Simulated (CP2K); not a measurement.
# C2H4ClSi (SMILES C=C[SiH]Cl): AM1

What is the vertical electron affinity of C2H4ClSi at AM1? The job is set up through an ASE script.

Program for the calculation: CP2K 2026.2.

4 further runs of the same task are left out: 1 that didn't finish, 3 set aside as unsound or not needed.

## 1. The molecule

C2H4ClSi has 8 atoms, charge 0, and is taken as a doublet. As SMILES, `C=C[SiH]Cl`. The coordinates come from a PBE0-D4/def2-TZVP relaxation.

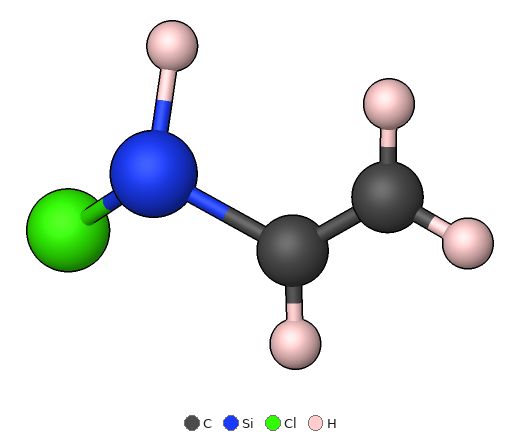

Viewed from a chosen angle; carbon dark grey, silicon blue, chlorine green, hydrogen pink.

## 2. Energy and forces at AM1

File cp2k_ase.py:

```python
import numpy as np
from ase import Atoms
from ase.calculators.cp2k import CP2K

atoms = Atoms(['C', 'C', 'Si', 'Cl', 'H', 'H', 'H', 'H'],
              positions=[(0.647000, 1.027000, -0.659700),
                         (0.628500, -0.066700, 0.105400),
                         (-0.903600, -0.642600, 0.947100),
                         (-1.031600, -2.697900, 0.941300),
                         (-0.256900, 1.588200, -0.880600),
                         (1.563900, 1.404900, -1.102500),
                         (1.561300, -0.591000, 0.301600),
                         (-2.116300, -0.079100, 0.291500)])
atoms.set_cell([15.7, 16.3, 14.0])
atoms.center()
cp2k_input = """
&FORCE_EVAL
   METHOD Quickstep
   &DFT
      MULTIPLICITY 2
      LSD T
      &QS
         METHOD AM1
         EPS_DEFAULT 1.0E-10
         &SE
            &COULOMB
               CUTOFF [angstrom] 50
               RC_RANGE [angstrom] 0
            &END COULOMB
            &EXCHANGE
               CUTOFF [angstrom] 50
               RC_RANGE [angstrom] 0
            &END EXCHANGE
         &END SE
      &END QS
      &POISSON
         PERIODIC NONE
         POISSON_SOLVER ANALYTIC
      &END POISSON
      &SCF
         SCF_GUESS ATOMIC
         EPS_SCF 1.0E-07
         MAX_SCF 150
         &DIAGONALIZATION
            ALGORITHM STANDARD
         &END DIAGONALIZATION
         &MIXING
            METHOD DIRECT_P_MIXING
            ALPHA 0.4
         &END MIXING
      &END SCF
      &PRINT
         &MOMENTS
            PERIODIC F
            REFERENCE COM
            MAX_MOMENT 1
         &END MOMENTS
         &MO ON
            ENERGIES T
            OCCUPATION_NUMBERS T
            NDIGITS 6
            &EACH
               QS_SCF 0
            &END EACH
            ADD_LAST NUMERIC
         &END MO
         &HIRSHFELD OFF
         &END HIRSHFELD
      &END PRINT
   &END DFT
   &SUBSYS
   &END SUBSYS
&END FORCE_EVAL
"""
cp2k = CP2K(command="cp2k.psmp -s", label="run", inp=cp2k_input, basis_set=None, basis_set_file=None, potential_file=None, pseudo_potential=None, xc=None, cutoff=None, max_scf=None, charge=None, uks=False,
            force_eval_method=None, print_level="LOW", poisson_solver=None, stress_tensor=False)
atoms.calc = cp2k
e = atoms.get_potential_energy()
f = atoms.get_forces()
print(f"energy = {e:.6f} eV")
print("forces (eV/angstrom):")
for s, v in zip(atoms.get_chemical_symbols(), f):
    print(f"{s:2s} {v[0]:10.5f} {v[1]:10.5f} {v[2]:10.5f}")
```

The run is started by

```bash
$ OMP_NUM_THREADS=1 python cp2k_ase.py
```

The program printed:

```text
energy = -769.040378 eV
forces (eV/angstrom):
C    -0.08871   -0.53168    0.36710
C    -1.47440    0.00278    0.79049
Si    0.81143    0.23244   -1.33937
Cl    0.00969    0.16239    0.15397
H    -0.34234    0.32528   -0.14974
H     0.36491    0.22689   -0.27389
H     0.30191   -0.33150    0.09576
H     0.41752   -0.08660    0.35568
```

run.out, shortened:

```text
CP2K| version string:                                       CP2K version 2026.2
[...]
 GLOBAL| Method name                                                        CP2K
[...]
 GLOBAL| Run type                                                   ENERGY_FORCE
[...]
 *** WARNING in qs_kind_types.F:2264 :: Information provided in the input ***
 *** file regarding BASIS for KIND <C> will be ignored!                   ***
 *** WARNING in qs_kind_types.F:2264 :: Information provided in the input ***
 *** file regarding BASIS for KIND <Si> will be ignored!                  ***
 *** WARNING in qs_kind_types.F:2264 :: Information provided in the input ***
 *** file regarding BASIS for KIND <Cl> will be ignored!                  ***
 *** WARNING in qs_kind_types.F:2264 :: Information provided in the input ***
 *** file regarding BASIS for KIND <H> will be ignored!                   ***
[...]
  *** SCF run converged in    52 steps ***
[...]
 SE_DIPOLE| Moment [Debye]         -0.46267468      -2.10178692      -0.00870017
 SE_DIPOLE| Derivative [a.u.]       0.00000000       0.00000000       0.00000000
 ENERGY| Total FORCE_EVAL ( QS ) energy [hartree]            -28.261715110482204
[...]
```

It took 2.2 s on 1 thread of Intel Xeon Platinum 8259CL at 2.50GHz (Skylake/Cascade Lake), shared host; peak memory 0.18 GiB.

## 3. The singlet anion, same level

File run.py:

```python
import numpy as np
from ase import Atoms
from ase.calculators.cp2k import CP2K

atoms = Atoms(['C', 'C', 'Si', 'Cl', 'H', 'H', 'H', 'H'],
              positions=[(0.647000, 1.027000, -0.659700),
                         (0.628500, -0.066700, 0.105400),
                         (-0.903600, -0.642600, 0.947100),
                         (-1.031600, -2.697900, 0.941300),
                         (-0.256900, 1.588200, -0.880600),
                         (1.563900, 1.404900, -1.102500),
                         (1.561300, -0.591000, 0.301600),
                         (-2.116300, -0.079100, 0.291500)])
atoms.set_cell([15.7, 16.3, 14.0])
atoms.center()
inp = """
&FORCE_EVAL
  METHOD QUICKSTEP
  &DFT
    CHARGE -1
    # Quickstep
    &QS
      METHOD AM1
      EPS_DEFAULT 1.0E-10
      &SE
        &COULOMB
          CUTOFF [angstrom] 50
          RC_RANGE [angstrom] 0
        &END COULOMB
        &EXCHANGE
          CUTOFF [angstrom] 50
          RC_RANGE [angstrom] 0
        &END EXCHANGE
      &END SE
    &END QS
    &POISSON
      PERIODIC NONE
      POISSON_SOLVER ANALYTIC
    &END POISSON
    &SCF
      SCF_GUESS ATOMIC
      EPS_SCF 1.0E-07
      MAX_SCF 150
      &DIAGONALIZATION
        ALGORITHM STANDARD
      &END DIAGONALIZATION
      &MIXING
        METHOD DIRECT_P_MIXING
        ALPHA 0.4
      &END MIXING
    &END SCF
    # extra output
    &PRINT
      &MOMENTS
        PERIODIC F
        REFERENCE COM
        MAX_MOMENT 1
      &END MOMENTS
      &MO ON
        ENERGIES T
        OCCUPATION_NUMBERS T
        NDIGITS 6
        &EACH
          QS_SCF 0
        &END EACH
        ADD_LAST NUMERIC
      &END MO
      &HIRSHFELD OFF
      &END HIRSHFELD
    &END PRINT
  &END DFT
  &SUBSYS
  &END SUBSYS
&END FORCE_EVAL
"""
cp2k = CP2K(command="cp2k.psmp -s", label="qs", inp=inp, basis_set=None, basis_set_file=None, potential_file=None, pseudo_potential=None, xc=None, cutoff=None, max_scf=None, charge=None, uks=False,
            force_eval_method=None, print_level="LOW", poisson_solver=None, stress_tensor=False)
atoms.calc = cp2k
print("E / eV:", round(atoms.get_potential_energy(), 6))
forces = atoms.get_forces()
print(np.array2string(forces, precision=5, suppress_small=True))
print("largest force / (eV/A): %.4f" % np.linalg.norm(forces, axis=1).max())
```

The run is started by

```bash
$ OMP_NUM_THREADS=1 python run.py
```

The program printed:

```text
E / eV: -770.485651
[[ 0.06077 -0.48297  0.35394]
 [-1.37165  0.16031  0.54074]
 [ 0.73947  0.81015 -1.02439]
 [-0.03965 -0.59596  0.14612]
 [-0.23583  0.23203 -0.12871]
 [ 0.29147  0.23762 -0.24841]
 [ 0.29592 -0.30514  0.08284]
 [ 0.2595  -0.05605  0.27788]]
largest force / (eV/A): 1.5008
```

qs.out, shortened:

```text
CP2K| version string:                                       CP2K version 2026.2
[...]
 GLOBAL| Method name                                                        CP2K
[...]
 GLOBAL| Run type                                                   ENERGY_FORCE
[...]
 *** WARNING in qs_kind_types.F:2264 :: Information provided in the input ***
 *** file regarding BASIS for KIND <C> will be ignored!                   ***
 *** WARNING in qs_kind_types.F:2264 :: Information provided in the input ***
 *** file regarding BASIS for KIND <Si> will be ignored!                  ***
 *** WARNING in qs_kind_types.F:2264 :: Information provided in the input ***
 *** file regarding BASIS for KIND <Cl> will be ignored!                  ***
 *** WARNING in qs_kind_types.F:2264 :: Information provided in the input ***
 *** file regarding BASIS for KIND <H> will be ignored!                   ***
[...]
  *** SCF run converged in    25 steps ***
[...]
 SE_DIPOLE| Moment [Debye]         -1.17604960       1.37561440       1.60254225
 SE_DIPOLE| Derivative [a.u.]       0.00000000       0.00000000       0.00000000
 ENERGY| Total FORCE_EVAL ( QS ) energy [hartree]            -28.314827905333424
[...]
```

Wall time 2 s (1 thread of Intel Xeon Platinum 8259CL at 2.50GHz (Skylake/Cascade Lake), shared host); peak memory 0.19 GiB.

## 4. Summary of results

Level: AM1.

| quantity | value |
| --- | --- |
| doublet C2H4ClSi: total energy | -28.26172 Eh |
| doublet C2H4ClSi: dipole moment | 2.15 D |
| doublet C2H4ClSi: HOMO energy (highest over α and β) | -8.93 eV |
| doublet C2H4ClSi: heat of formation | -18.6 kcal/mol |
| singlet anion: total energy | -28.31483 Eh |
| singlet anion: HOMO energy | -1.85 eV |
| singlet anion: heat of formation | -51.9 kcal/mol |
| vertical electron affinity (to the singlet anion) | 1.445 eV |

**Reading.** At fixed nuclei the extra electron is bound by 1.45 eV (139 kJ/mol). A minimal valence basis can't be trusted even for the sign of an electron affinity.
